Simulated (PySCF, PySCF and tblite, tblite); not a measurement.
# C5H4ClNO: telling isomers apart by computed NMR

Can the signals of one isomer of C5H4ClNO be assigned among several candidates?

Programs: PySCF 2.14.0 with density-fitted response routines of our own, and tblite 0.8.0. All values are computed, except where a source is named. Atoms count from 0 throughout.

## (1) The starting structure

12 atoms, charge 0, multiplicity 1; geometry from: MMFF94s geometry. This is the first candidate.

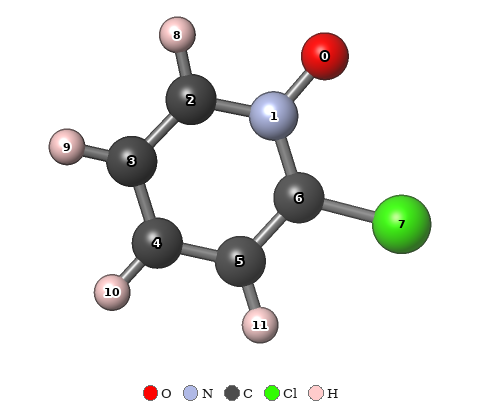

The starting geometry (oxygen red, nitrogen light blue, carbon dark grey, chlorine green, hydrogen pink), atoms numbered.

## (2) GFN2-xTB relaxation, isomer A, conformer 1

Job settings and geometry (Å):

```
{"job": {"xc": "GFN2-xTB", "basis": "xTB", "kind": "relax"}, "charge": 0, "multiplicity": 1}
O      2.442200     1.019800     0.013600
N      1.255400     0.531100    -0.003100
C      0.176900     1.382400     0.015900
C     -1.143600     0.921100    -0.003900
C     -1.373100    -0.457500    -0.002300
C     -0.299400    -1.339000    -0.018500
C      1.021800    -0.846800    -0.011500
Cl     2.320700    -1.995800    -0.011900
H      0.452800     2.425800     0.024900
H     -1.978300     1.613000     0.014000
H     -2.393600    -0.841300    -0.017700
H     -0.480600    -2.413700    -0.025400
```

Launch:

```bash
$ OMP_NUM_THREADS=1 python ens_run.py task.json out
```

This one command runs the whole study; its stages follow in the order run.

Output:

```text
step      E/eV     max force
  0    -658.91288    1.793
  1    -658.98674    1.074
  2    -659.03054    0.604
  3    -659.06319    0.369
  4    -659.07034    0.293
  5    -659.07792    0.252
  6    -659.08507    0.235
  7    -659.09048    0.153
  8    -659.09205    0.095
  9    -659.09257    0.064
 10    -659.09293    0.070
 11    -659.09330    0.044
 12    -659.09350    0.031
 13    -659.09350    0.031
 14    -659.09356    0.025
 15    -659.09366    0.016
 16    -659.09367    0.015
 17    -659.09370    0.013
 18    -659.09372    0.012
 19    -659.09373    0.009
 20    -659.09373    0.005
 21    -659.09374    0.003
```

Gain 0.181 eV; displacement 0.06 Å root mean square.

## (3) Shieldings, isomer A, conformer 1: PBE0/pcSseg-1

Job settings and geometry (Å):

```
{"job": {"xc": "PBE0", "basis": "pcSseg-1", "kind": "nmr", "pop": true}, "charge": 0, "multiplicity": 1}
O      2.408947     0.937227     0.010452
N      1.236978     0.501932     0.004772
C      0.179019     1.348905     0.011412
C     -1.120674     0.905211     0.004753
C     -1.386372    -0.456257    -0.009761
C     -0.312293    -1.331234    -0.016042
C      0.975055    -0.838730    -0.008380
Cl     2.350063    -1.862226    -0.014224
H      0.445929     2.394396     0.022538
H     -1.921284     1.627025     0.010854
H     -2.397007    -0.828082    -0.015727
H     -0.457163    -2.398852    -0.026675
```

Output:

```text
coarse grid: 11688 points
cycle   1  E = -782.2409099177  dE =  1.812e+00  |g| = 9.242e-01  |ddm| = 3.586e+00
cycle   2  E = -781.2552809020  dE =  9.856e-01  |g| = 2.332e+00  |ddm| = 3.568e+00
cycle   3  E = -782.3846403063  dE = -1.129e+00  |g| = 3.276e-01  |ddm| = 3.057e+00
cycle   4  E = -782.4005955273  dE = -1.596e-02  |g| = 2.234e-01  |ddm| = 5.401e-01
cycle   5  E = -782.4127854048  dE = -1.219e-02  |g| = 3.822e-02  |ddm| = 2.419e-01
cycle   6  E = -782.4131243115  dE = -3.389e-04  |g| = 1.182e-02  |ddm| = 5.145e-02
cycle   7  E = -782.4131567978  dE = -3.249e-05  |g| = 4.147e-03  |ddm| = 1.431e-02
cycle   8  E = -782.4131602420  dE = -3.444e-06  |g| = 1.051e-03  |ddm| = 4.141e-03
final grid: 111480 points
cycle   9  E = -782.4678987879  dE = -1.129e-05  |g| = 1.318e-02  |ddm| = 3.684e-02
cycle  10  E = -782.4677558998  dE =  1.429e-04  |g| = 2.927e-02  |ddm| = 3.846e-02
cycle  11  E = -782.4679321419  dE = -1.762e-04  |g| = 2.885e-03  |ddm| = 2.984e-02
cycle  12  E = -782.4679339674  dE = -1.825e-06  |g| = 7.106e-04  |ddm| = 3.341e-03
cycle  13  E = -782.4679340561  dE = -8.874e-08  |g| = 2.516e-04  |ddm| = 6.773e-04
cycle  14  E = -782.4679340723  dE = -1.623e-08  |g| = 5.716e-05  |ddm| = 2.759e-04
cycle  15  E = -782.4679340731  dE = -7.346e-10  |g| = 1.776e-05  |ddm| = 6.966e-05
converged SCF energy = -782.4679340731

GIAO shielding tensors (ppm)
atom      isotropic    diamagn.    paramagn.     s11        s22        s33       span
  0 O     -145.423     395.091    -540.515   -463.638   -154.991    182.359    645.998
  1 N      -64.260     317.448    -381.707   -166.458   -158.876    132.555    299.014
  2 C       41.761     247.058    -205.298    -36.247     37.950    123.579    159.826
  3 C       56.949     256.501    -199.552    -53.641     51.730    172.757    226.398
  4 C       62.574     252.260    -189.686    -35.668     44.200    179.189    214.857
  5 C       53.605     253.740    -200.135    -47.692     52.560    155.946    203.638
  6 C       32.956     247.135    -214.179    -35.646     43.746     90.768    126.414
  7 Cl     707.187    1145.013    -437.826    511.750    675.288    934.523    422.773
  8 H       23.251      29.441      -6.190     19.426     23.819     26.508      7.082
  9 H       24.456      30.059      -5.603     21.747     24.664     26.956      5.210
 10 H       24.760      30.339      -5.579     22.102     25.438     26.739      4.637
 11 H       24.116      29.908      -5.793     20.106     23.522     28.719      8.613
```

It took 51 s on 1 thread of Intel Xeon at 2.50GHz, shared host.

In short: HOMO -6.59 eV, LUMO -1.40 eV; dipole 4.53 D.

## (4) The ensemble, isomer A: properties at PBE0/pcSseg-1

Job settings and geometry (Å):

```
{"job": {"study": "conf", "smiles": "[O-][n+]1ccccc1Cl", "search": {"seed": 6082, "n_embed": 45, "ff_keep": 10, "window": 2.5, "nmax": 6, "temps": [250, 298.15, 350], "t_ref": 298.15, "order": 0.001}, "level": {"nmr": {"xc": "PBE0", "basis": "pcSseg-1"}}, "kind": "conf"}, "charge": 0, "multiplicity": 1}
O      2.408947     0.937227     0.010452
N      1.236978     0.501932     0.004772
C      0.179019     1.348905     0.011412
C     -1.120674     0.905211     0.004753
C     -1.386372    -0.456257    -0.009761
C     -0.312293    -1.331234    -0.016042
C      0.975055    -0.838730    -0.008380
Cl     2.350063    -1.862226    -0.014224
H      0.445929     2.394396     0.022538
H     -1.921284     1.627025     0.010854
H     -2.397007    -0.828082    -0.015727
H     -0.457163    -2.398852    -0.026675
```

Output:

```text
conformer  sym    E(xTB)   E(DFT)   G(298.15 K)  weight  dipole/D
    1     Cs      0.000    0.000    0.000   1.0000    4.529

mean shielding (ppm) by class
class atoms           250 K   298.15 K      350 K
  0 O  0           -145.423   -145.423   -145.423
  1 N  1             -64.26     -64.26     -64.26
  2 C  2             41.761     41.761     41.761
  3 C  3             56.949     56.949     56.949
  4 C  4             62.574     62.574     62.574
  5 C  5             53.605     53.605     53.605
  6 C  6             32.956     32.956     32.956
  7 Cl 7            707.187    707.187    707.187
  8 H  8             23.251     23.251     23.251
  9 H  9             24.456     24.456     24.456
 10 H  10             24.76      24.76      24.76
 11 H  11            24.116     24.116     24.116
```

The search (ETKDG and KDG, MMFF94s, GFN2-xTB) embedded 45 structures, kept 1 distinct ones after the force field and 1 after xTB; 1 was carried on (window 2.5 kcal/mol at the search's own energies). Energies: PBE0/pcSseg-1 with D3(BJ).

Conformer by conformer (298 K):

```tsv
no.	group	mirror pair	ΔE xTB	ΔE DFT	ΔG	weight (%)	μ (D)	A, B, C (GHz)
1	Cs	no	0.00	0.00	0.00	100.0	4.53	3.27, 1.61, 1.08
```

Energies in kcal/mol. ΔG holds xTB vibrations and rotation, symmetry numbers and mirror pairs.

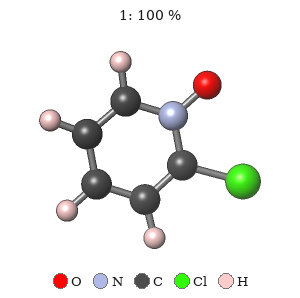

The one conformer.

Shifts against references run at the same level (15N NH3 267.7, 35Cl HCl 950, 13C TMS 186.9, 17O H2O 336.1, 1H TMS 31.72 ppm of shielding), by class of atoms, at 298 K:

```tsv
atoms	environment	average
C6	aromatic carbon bearing chlorine	154.0
C2	aromatic CH next to a ring nitrogen	145.2
C5	aromatic CH	133.3
C3	aromatic CH	130.0
C4	aromatic CH	124.4
H8	hydrogen on an aromatic CH next to a ring nitrogen	8.47
H11	hydrogen on an aromatic CH	7.60
H9	hydrogen on an aromatic CH	7.26
H10	hydrogen on an aromatic CH	6.96
O0	oxygen bonded to N	481.5
N1	cationic ring nitrogen	332.0
Cl7	chlorine bonded to C	243
```

Effective distances for nuclear Overhauser effects, ⟨r⁻⁶⟩^(−1/6) over all pairs of two classes (Å): H8···H9 2.49; H9···H10 2.50; H10···H11 2.50.

## (5) GFN2-xTB relaxation, isomer B, conformer 1

Job settings and geometry (Å):

```
{"job": {"xc": "GFN2-xTB", "basis": "xTB", "kind": "relax"}, "charge": 0, "multiplicity": 1}
O     -2.036100    -1.708000    -0.010000
N     -1.086500    -0.875900    -0.016200
C     -1.314100     0.480100    -0.059600
C     -0.282800     1.416800    -0.069800
C      1.028200     0.949100     0.006100
C      1.273000    -0.418100     0.053000
Cl     2.896500    -0.989600     0.126100
C      0.230300    -1.316900     0.057000
H     -2.368600     0.727200    -0.105500
H     -0.500500     2.472500    -0.101800
H      1.849600     1.660200    -0.000900
H      0.312400    -2.398200     0.095600
```

Output:

```text
step      E/eV     max force
  0    -659.13467    1.363
  1    -659.18671    0.548
  2    -659.20305    0.419
  3    -659.21061    0.241
  4    -659.21390    0.118
  5    -659.21526    0.093
  6    -659.21638    0.113
  7    -659.21750    0.116
  8    -659.21837    0.077
  9    -659.21875    0.041
 10    -659.21891    0.045
 11    -659.21903    0.046
 12    -659.21913    0.031
 13    -659.21913    0.031
 14    -659.21916    0.019
 15    -659.21918    0.012
 16    -659.21919    0.012
 17    -659.21920    0.011
 18    -659.21921    0.008
 19    -659.21921    0.005
 20    -659.21922    0.005
 21    -659.21922    0.003
```

Gain 0.085 eV; displacement 0.03 Å root mean square.

## (6) Shieldings, isomer B, conformer 1: PBE0/pcSseg-1

Job settings and geometry (Å):

```
{"job": {"xc": "PBE0", "basis": "pcSseg-1", "kind": "nmr", "pop": false}, "charge": 0, "multiplicity": 1}
O     -2.019259    -1.687558    -0.010830
N     -1.076468    -0.868850    -0.007575
C     -1.311621     0.465411    -0.062242
C     -0.286836     1.380353    -0.059892
C      1.034062     0.961976    -0.001607
C      1.262579    -0.406671     0.054136
Cl     2.868962    -1.022855     0.128390
C      0.208547    -1.295596     0.050647
H     -2.352522     0.744818    -0.106794
H     -0.522268     2.431580    -0.104193
H      1.851531     1.661764     0.000628
H      0.344492    -2.365058     0.093307
```

Output:

```text
coarse grid: 11688 points
cycle   1  E = -782.2647016473  dE =  1.788e+00  |g| = 8.791e-01  |ddm| = 3.643e+00
cycle   2  E = -781.4198611111  dE =  8.448e-01  |g| = 2.143e+00  |ddm| = 3.623e+00
cycle   3  E = -782.3836311097  dE = -9.638e-01  |g| = 3.555e-01  |ddm| = 3.164e+00
cycle   4  E = -782.4088069981  dE = -2.518e-02  |g| = 1.792e-01  |ddm| = 5.165e-01
cycle   5  E = -782.4159442726  dE = -7.137e-03  |g| = 4.496e-02  |ddm| = 1.897e-01
cycle   6  E = -782.4163970605  dE = -4.528e-04  |g| = 1.475e-02  |ddm| = 5.387e-02
cycle   7  E = -782.4164531591  dE = -5.610e-05  |g| = 4.238e-03  |ddm| = 1.829e-02
cycle   8  E = -782.4164570182  dE = -3.859e-06  |g| = 1.318e-03  |ddm| = 5.258e-03
final grid: 111480 points
cycle   9  E = -782.4713588823  dE = -1.391e-05  |g| = 1.257e-02  |ddm| = 3.890e-02
cycle  10  E = -782.4712221301  dE =  1.368e-04  |g| = 2.833e-02  |ddm| = 4.047e-02
cycle  11  E = -782.4713898734  dE = -1.677e-04  |g| = 2.587e-03  |ddm| = 3.106e-02
cycle  12  E = -782.4713913477  dE = -1.474e-06  |g| = 7.343e-04  |ddm| = 3.291e-03
cycle  13  E = -782.4713914469  dE = -9.917e-08  |g| = 2.471e-04  |ddm| = 7.163e-04
cycle  14  E = -782.4713914627  dE = -1.585e-08  |g| = 4.952e-05  |ddm| = 2.868e-04
cycle  15  E = -782.4713914632  dE = -5.164e-10  |g| = 1.667e-05  |ddm| = 6.512e-05
converged SCF energy = -782.4713914632

GIAO shielding tensors (ppm)
atom      isotropic    diamagn.    paramagn.     s11        s22        s33       span
  0 O     -149.789     397.275    -547.064   -445.723   -164.070    160.428    606.152
  1 N      -73.021     316.582    -389.604   -187.362   -164.360    132.658    320.020
  2 C       44.353     247.374    -203.021    -33.098     38.426    127.731    160.830
  3 C       54.916     257.148    -202.231    -56.865     48.923    172.691    229.555
  4 C       61.211     249.552    -188.341    -29.537     48.637    164.533    194.071
  5 C       40.384     257.307    -216.923    -60.050     51.914    129.289    189.339
  6 Cl     721.027    1145.406    -424.379    560.211    613.345    989.525    429.314
  7 C       41.924     244.337    -202.413    -28.877     41.280    113.370    142.246
  8 H       23.599      29.296      -5.697     20.627     23.961     26.208      5.581
  9 H       24.439      29.827      -5.387     21.840     24.342     27.136      5.295
 10 H       24.800      30.543      -5.743     21.705     24.044     28.653      6.948
 11 H       23.412      29.154      -5.742     19.445     22.425     28.365      8.920
```

It took 41 s on 1 thread of Intel Xeon at 2.50GHz, shared host.

This run: HOMO -6.68 eV, LUMO -1.49 eV; dipole 3.43 D.

## (7) Boltzmann average, isomer B: properties at PBE0/pcSseg-1

Job settings and geometry (Å):

```
{"job": {"study": "conf", "smiles": "[O-][n+]1cccc(Cl)c1", "search": {"seed": 6082, "n_embed": 45, "ff_keep": 10, "window": 2.5, "nmax": 6, "temps": [250, 298.15, 350], "t_ref": 298.15, "order": 0.001}, "level": {"nmr": {"xc": "PBE0", "basis": "pcSseg-1"}}, "kind": "conf"}, "charge": 0, "multiplicity": 1}
O     -2.019259    -1.687558    -0.010830
N     -1.076468    -0.868850    -0.007575
C     -1.311621     0.465411    -0.062242
C     -0.286836     1.380353    -0.059892
C      1.034062     0.961976    -0.001607
C      1.262579    -0.406671     0.054136
Cl     2.868962    -1.022855     0.128390
C      0.208547    -1.295596     0.050647
H     -2.352522     0.744818    -0.106794
H     -0.522268     2.431580    -0.104193
H      1.851531     1.661764     0.000628
H      0.344492    -2.365058     0.093307
```

Output:

```text
conformer  sym    E(xTB)   E(DFT)   G(298.15 K)  weight  dipole/D
    1     Cs      0.000    0.000    0.000   1.0000    3.426

mean shielding (ppm) by class
class atoms           250 K   298.15 K      350 K
  0 O  0           -149.788   -149.788   -149.788
  1 N  1            -73.021    -73.021    -73.021
  2 C  2             44.353     44.353     44.353
  3 C  3             54.916     54.916     54.916
  4 C  4             61.211     61.211     61.211
  5 C  5             40.384     40.384     40.384
  6 Cl 6            721.027    721.027    721.027
  7 C  7             41.924     41.924     41.924
  8 H  8             23.599     23.599     23.599
  9 H  9             24.439     24.439     24.439
 10 H  10              24.8       24.8       24.8
 11 H  11            23.412     23.412     23.412
```

The search (ETKDG and KDG, MMFF94s, GFN2-xTB) embedded 45 structures, kept 1 distinct ones after the force field and 1 after xTB; 1 was carried on (window 2.5 kcal/mol at the search's own energies). Energies: PBE0/pcSseg-1 with D3(BJ).

The conformers at 298 K:

```tsv
no.	group	mirror pair	ΔE xTB	ΔE DFT	ΔG	weight (%)	μ (D)	A, B, C (GHz)
1	Cs	no	0.00	0.00	0.00	100.0	3.43	3.65, 1.25, 0.93
```

Energies in kcal/mol. ΔG holds xTB vibrations and rotation, symmetry numbers and mirror pairs.

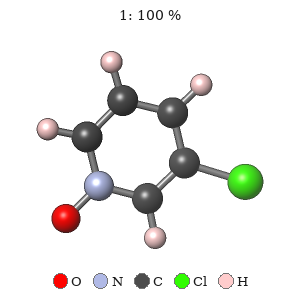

The one conformer.

Shifts against references run at the same level (15N NH3 267.7, 35Cl HCl 950, 13C TMS 186.9, 17O H2O 336.1, 1H TMS 31.72 ppm of shielding), by class of atoms, at 298 K:

```tsv
atoms	environment	average
C5	aromatic carbon bearing chlorine	146.5
C7	aromatic CH next to a ring nitrogen	145.0
C2	aromatic CH next to a ring nitrogen	142.6
C3	aromatic CH	132.0
C4	aromatic CH	125.7
H11	hydrogen on an aromatic CH next to a ring nitrogen	8.30
H8	hydrogen on an aromatic CH next to a ring nitrogen	8.12
H9	hydrogen on an aromatic CH	7.28
H10	hydrogen on an aromatic CH	6.92
O0	oxygen bonded to N	485.9
N1	cationic ring nitrogen	340.8
Cl6	chlorine bonded to C	229
```

Effective distances for nuclear Overhauser effects, ⟨r⁻⁶⟩^(−1/6) over all pairs of two classes (Å): H8···H9 2.49; H9···H10 2.50.

## (8) GFN2-xTB relaxation, isomer C, conformer 1

Job settings and geometry (Å):

```
{"job": {"xc": "GFN2-xTB", "basis": "xTB", "kind": "relax"}, "charge": 0, "multiplicity": 1}
O     -2.572000    -0.736600     0.200900
N     -1.371600    -0.384100     0.096300
C     -0.353000    -1.343300     0.038500
C      0.979400    -0.968300    -0.079200
C      1.312800     0.371800    -0.098000
Cl     2.957400     0.841500    -0.238200
C      0.323500     1.349200    -0.039500
C     -1.004100     0.954100     0.073800
H     -0.724600    -2.357300     0.071400
H      1.742200    -1.744900    -0.120100
H      0.569400     2.401200    -0.063700
H     -1.858300     1.616200     0.131700
```

Output:

```text
step      E/eV     max force
  0    -659.14005    1.560
  1    -659.21029    0.791
  2    -659.23059    0.302
  3    -659.23783    0.234
  4    -659.24071    0.119
  5    -659.24183    0.097
  6    -659.24248    0.070
  7    -659.24301    0.098
  8    -659.24354    0.079
  9    -659.24382    0.042
 10    -659.24389    0.016
 11    -659.24389    0.016
 12    -659.24391    0.016
 13    -659.24395    0.009
 14    -659.24395    0.005
 15    -659.24396    0.006
 16    -659.24396    0.005
 17    -659.24396    0.002
```

Hardware: 1 thread of Intel Xeon at 2.50GHz, shared host.

Gain 0.104 eV; displacement 0.03 Å root mean square.

## (9) Shieldings, isomer C, conformer 1: PBE0/pcSseg-1

Job settings and geometry (Å):

```
{"job": {"xc": "PBE0", "basis": "pcSseg-1", "kind": "nmr", "pop": false}, "charge": 0, "multiplicity": 1}
O     -2.551629    -0.727487     0.197764
N     -1.351671    -0.385434     0.104018
C     -0.366009    -1.314194     0.035307
C      0.958705    -0.968405    -0.068789
C      1.314631     0.374707    -0.106130
Cl     2.965480     0.845254    -0.237426
C      0.306460     1.328941    -0.034944
C     -1.001467     0.924141     0.068781
H     -0.700047    -2.339775     0.068226
H      1.710367    -1.739029    -0.120479
H      0.540572     2.380664    -0.060240
H     -1.824194     1.619930     0.127886
```

Output:

```text
coarse grid: 11688 points
cycle   1  E = -782.2649481322  dE =  1.781e+00  |g| = 8.773e-01  |ddm| = 3.592e+00
cycle   2  E = -781.3592619831  dE =  9.057e-01  |g| = 2.164e+00  |ddm| = 3.307e+00
cycle   3  E = -782.3857222389  dE = -1.026e+00  |g| = 3.459e-01  |ddm| = 2.887e+00
cycle   4  E = -782.4090276389  dE = -2.331e-02  |g| = 1.900e-01  |ddm| = 5.131e-01
cycle   5  E = -782.4167630199  dE = -7.735e-03  |g| = 5.017e-02  |ddm| = 1.890e-01
cycle   6  E = -782.4173045723  dE = -5.416e-04  |g| = 1.729e-02  |ddm| = 5.724e-02
cycle   7  E = -782.4173797279  dE = -7.516e-05  |g| = 4.295e-03  |ddm| = 1.983e-02
cycle   8  E = -782.4173835251  dE = -3.797e-06  |g| = 9.207e-04  |ddm| = 4.718e-03
final grid: 111480 points
cycle   9  E = -782.4722102982  dE = -1.199e-05  |g| = 1.311e-02  |ddm| = 3.696e-02
cycle  10  E = -782.4720634134  dE =  1.469e-04  |g| = 2.940e-02  |ddm| = 3.931e-02
cycle  11  E = -782.4722435830  dE = -1.802e-04  |g| = 2.985e-03  |ddm| = 3.027e-02
cycle  12  E = -782.4722455845  dE = -2.002e-06  |g| = 7.269e-04  |ddm| = 3.372e-03
cycle  13  E = -782.4722456725  dE = -8.800e-08  |g| = 2.791e-04  |ddm| = 7.243e-04
cycle  14  E = -782.4722456921  dE = -1.956e-08  |g| = 6.110e-05  |ddm| = 3.121e-04
cycle  15  E = -782.4722456928  dE = -7.603e-10  |g| = 1.749e-05  |ddm| = 6.960e-05
converged SCF energy = -782.4722456928

GIAO shielding tensors (ppm)
atom      isotropic    diamagn.    paramagn.     s11        s22        s33       span
  0 O     -141.440     397.292    -538.733   -430.302   -161.856    167.838    598.140
  1 N      -67.757     316.886    -384.643   -182.024   -162.662    141.416    323.441
  2 C       42.017     247.031    -205.014    -35.993     37.809    124.235    160.228
  3 C       53.355     253.653    -200.299    -48.743     53.801    155.006    203.749
  4 C       51.094     254.836    -203.742    -36.458     57.495    132.244    168.702
  5 Cl     717.549    1145.480    -427.931    540.601    628.202    983.842    443.241
  6 C       53.355     253.652    -200.297    -48.742     53.797    155.010    203.751
  7 C       42.012     247.033    -205.021    -36.000     37.808    124.228    160.228
  8 H       23.494      29.035      -5.540     20.355     23.763     26.364      6.009
  9 H       24.443      30.090      -5.648     21.153     23.152     29.023      7.870
 10 H       24.443      30.090      -5.647     21.153     23.153     29.022      7.868
 11 H       23.494      29.035      -5.541     20.355     23.762     26.365      6.010
```

Wall time 38 s (1 thread of Intel Xeon at 2.50GHz, shared host).

This run: HOMO -6.47 eV, LUMO -1.47 eV; dipole 2.39 D.

(Continued in part 2 of 2.)
